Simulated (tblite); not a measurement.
**GFN2-xTB run of C2H4BFSi (SMILES FC1=CB1[SiH3])**

What is the vertical ionisation energy of C2H4BFSi at GFN2-xTB? 

The calculation is run with tblite 0.8.0.

34 further runs of the same task are left out: 34 set aside as unsound or not needed.

**1. The system as given**

The species is C2H4BFSi (9 atoms), meant as a singlet with charge 0. SMILES: `FC1=CB1[SiH3]`. The coordinates come from a PBE0-D4/def2-TZVP relaxation.

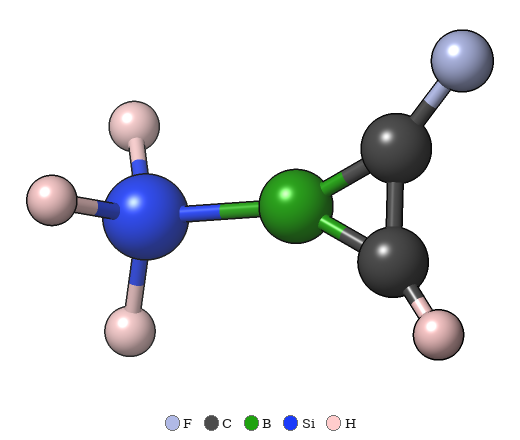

Viewed from a chosen angle; fluorine light blue, carbon dark grey, boron green, silicon blue, hydrogen pink.

**2. Energy and forces at GFN2-xTB**

File script.py:

```python
"""GFN2-xTB energy and gradient"""
import json
import numpy as np
from tblite.interface import Calculator

symbols = ["F", "C", "C", "B", "Si", "H", "H", "H", "H"]
numbers = np.array([9, 6, 6, 5, 14, 1, 1, 1, 1])
positions = np.array([  # bohr
    [3.995259, 3.329131, -2.172996],
    [2.765992, 1.422775, -1.183535],
    [3.192881, -0.921241, -0.387016],
    [0.556902, 0.083526, -0.205224],
    [-3.040380, -0.338828, 0.794252],
    [4.629073, -2.353654, -0.154580],
    [-4.755496, 1.149898, -0.860581],
    [-3.825940, -3.035845, 0.699955],
    [-3.350862, 0.577122, 3.437223],
])

calculator = Calculator("GFN2-xTB", numbers, positions, charge=0, uhf=0)
calculator.set("verbosity", 0)
calculator.set("accuracy", 0.1)
calculator.add("spin-polarization", 1.0)
wfn = calculator.singlepoint()

print(f"Total energy: {wfn.get('energy'):.8f} Eh")
eps = np.atleast_2d(wfn.get("orbital-energies")) * 27.211386
occ = np.atleast_2d(wfn.get("orbital-occupations"))
filled = occ.sum(axis=0) if eps.shape[0] == 1 else occ[0]
homo = np.nonzero(filled > 0.5)[0].max()
print(f"HOMO {eps[0, homo]:.4f} eV")
if homo + 1 < eps.shape[1]:
    print(f"LUMO {eps[0, homo + 1]:.4f} eV, gap {eps[0, homo + 1] - eps[0, homo]:.4f} eV")
mu = wfn.get("dipole") * 2.541746
print(f"Dipole moment: {np.linalg.norm(mu):.4f} D, components " + " ".join(f"{c:.4f}" for c in mu))
q = wfn.get("charges")
g = wfn.get("gradient")
print("atom     charge      dE/dx        dE/dy        dE/dz   (Eh/bohr)")
for i, s in enumerate(symbols):
    print(f"{s:<2}{i + 1:<3} {q[i]:9.4f} {g[i, 0]:12.7f} {g[i, 1]:12.7f} {g[i, 2]:12.7f}")
print(f"gradient norm {np.linalg.norm(g):.6f} Eh/bohr")
out = {k: np.asarray(wfn.get(k)).tolist() for k in ("energy", "gradient", "charges", "dipole", "orbital-energies", "orbital-occupations")}
out.update(symbols=symbols, positions=(positions * 0.529177210903).tolist())
json.dump(out, open("results.json", "w"))
```

Command:

```sh
$ python script.py
```

What it wrote:

```text
Total energy: -13.91518190 Eh
HOMO -10.4509 eV
LUMO -6.4304 eV, gap 4.0206 eV
Dipole moment: 1.2842 D, components 0.5182 -1.1488 0.2465
atom     charge      dE/dx        dE/dy        dE/dz   (Eh/bohr)
F 1     -0.1968   -0.0099365   -0.0110349    0.0062859
C 2      0.1204    0.0015692   -0.0113399    0.0040275
C 3     -0.1144   -0.0063859    0.0249764   -0.0079854
B 4      0.1107    0.0233214    0.0073781   -0.0078378
Si5      0.3985   -0.0105898   -0.0024499    0.0022407
H 6      0.0444    0.0011491   -0.0078803    0.0026965
H 7     -0.1201   -0.0015834    0.0043495   -0.0046373
H 8     -0.1198    0.0006138   -0.0066474   -0.0006290
H 9     -0.1228    0.0018421    0.0026485    0.0058390
gradient norm 0.046061 Eh/bohr
```

It took 0.41 s on 1 thread of Intel Xeon at 2.50GHz (Skylake/Cascade Lake), shared host.

**3. The doublet cation at the same level**

File script.py:

```python
import json
import numpy as np
from ase import Atoms
from tblite.ase import TBLite
from ase.units import kcal, mol as mol_
from ase.units import Debye

atoms = Atoms(
    symbols=["F", "C", "C", "B", "Si", "H", "H", "H", "H"],
    positions=[
        [2.114200, 1.761700, -1.149900],
        [1.463700, 0.752900, -0.626300],
        [1.689600, -0.487500, -0.204800],
        [0.294700, 0.044200, -0.108600],
        [-1.608900, -0.179300, 0.420300],
        [2.449600, -1.245500, -0.081800],
        [-2.516500, 0.608500, -0.455400],
        [-2.024600, -1.606500, 0.370400],
        [-1.773200, 0.305400, 1.818900],
    ],
)
start = atoms.get_positions()

atoms.calc = TBLite(
    method="GFN2-xTB",
    charge=1,
    multiplicity=2,
    accuracy=0.1,
    spin_polarization=1.0,
)
print(f"Potential energy: {atoms.get_potential_energy() / (kcal / mol_):.6f} kcal/mol")
print(f"Dipole: {np.linalg.norm(atoms.get_dipole_moment()) / Debye:.4f} D")
for a, q in zip(atoms, atoms.get_charges()):
    print(f"{a.symbol}{a.index + 1} {q:+.4f}")
print("Forces (eV/angstrom):")
for a, F in zip(atoms, atoms.get_forces()):
    print(f"{a.symbol:<2} {F[0]:11.6f} {F[1]:11.6f} {F[2]:11.6f}")
json.dump(dict(energy=atoms.get_potential_energy(), forces=atoms.get_forces().tolist(), dipole=atoms.get_dipole_moment().tolist(), charges=atoms.get_charges().tolist(),
               symbols=atoms.get_chemical_symbols(), start=start.tolist(), final=atoms.positions.tolist()), open("results.json", "w"))
```

Command:

```sh
$ python script.py
```

What it wrote:

```text
------------------------------------------------------------
  cycle        total energy    energy error   density error
------------------------------------------------------------
      1     -13.29347950611  -1.3452845E+01   2.5342848E-01
      2     -13.34508502459  -5.1605518E-02   1.4316106E-01
      3     -13.17610997185   1.6897505E-01   1.1739712E-01
      4     -13.40796846228  -2.3185849E-01   4.7151947E-02
      5     -13.41914376730  -1.1175305E-02   3.7533535E-02
      6     -13.41955847502  -4.1470772E-04   3.4156959E-02
      7     -13.41787789399   1.6805810E-03   1.4757432E-02
      8     -13.42015256896  -2.2746750E-03   6.7439920E-03
      9     -13.42021521489  -6.2645930E-05   3.4318172E-03
     10     -13.42023364403  -1.8429134E-05   2.0705357E-03
     11     -13.42023688726  -3.2432379E-06   1.1475891E-03
     12     -13.42023751151  -6.2424564E-07   4.3318886E-04
     13     -13.42023785527  -3.4376062E-07   8.0601750E-05
     14     -13.42023786128  -6.0087650E-09   6.3257030E-05
     15     -13.42023787104  -9.7581481E-09   1.3979204E-05
     16     -13.42023787062   4.1382897E-10   7.2355275E-06
     17     -13.42023787115  -5.2294880E-10   2.8627775E-06
     18     -13.42023787115   1.7266188E-12   2.4972452E-06
     19     -13.42023787115  -5.5475624E-12   1.0163146E-06
------------------------------------------------------------

 total:                                   0.022 sec
Potential energy: -8421.326406 kcal/mol
Dipole: 1.9786 D
F1 -0.0736
C2 +0.1909
C3 -0.0510
B4 +0.2087
Si5 +0.5178
H6 +0.1520
H7 +0.0144
H8 +0.0193
H9 +0.0215
Forces (eV/angstrom):
F    -0.468440   -0.762350    0.393832
C     0.324615    2.938192   -1.196171
C    -0.320468   -2.247965    0.909049
B     0.796355   -0.352020    0.012273
Si   -1.562357   -0.061376    0.390200
H    -0.005326    0.377947   -0.140132
H     0.416695   -0.046052   -0.039357
H     0.408183    0.136903   -0.130710
H     0.410742    0.016723   -0.198984
```

Wall time 0.42 s (1 thread of Intel Xeon at 2.50GHz (Skylake/Cascade Lake), shared host).

**4. Outcome**

Level: GFN2-xTB.

| quantity | value |
| --- | --- |
| singlet C2H4BFSi: total energy | -13.91518 Eh |
| singlet C2H4BFSi: dipole moment | 1.28 D |
| singlet C2H4BFSi: HOMO energy | -10.45 eV |
| singlet C2H4BFSi: LUMO energy | -6.43 eV |
| singlet C2H4BFSi: HOMO–LUMO gap | 4.02 eV |
| singlet C2H4BFSi: largest force on an atom | 1.388 eV/Å |
| doublet cation: total energy | -13.42024 Eh |
| doublet cation: largest force on an atom | 3.189 eV/Å |
| vertical ionisation energy (to the doublet cation) | 13.468 eV |

**Reading.** The vertical ionisation energy comes to 13.47 eV (1299 kJ/mol). The largest force (singlet C2H4BFSi) is 1.39 eV/Å: the shape isn't a stationary point for this species at this level. No empirical shift is applied, and without it xTB methods put this difference several eV too high. Mulliken charges (singlet C2H4BFSi) run from -0.20 on F1 to +0.40 on Si5.
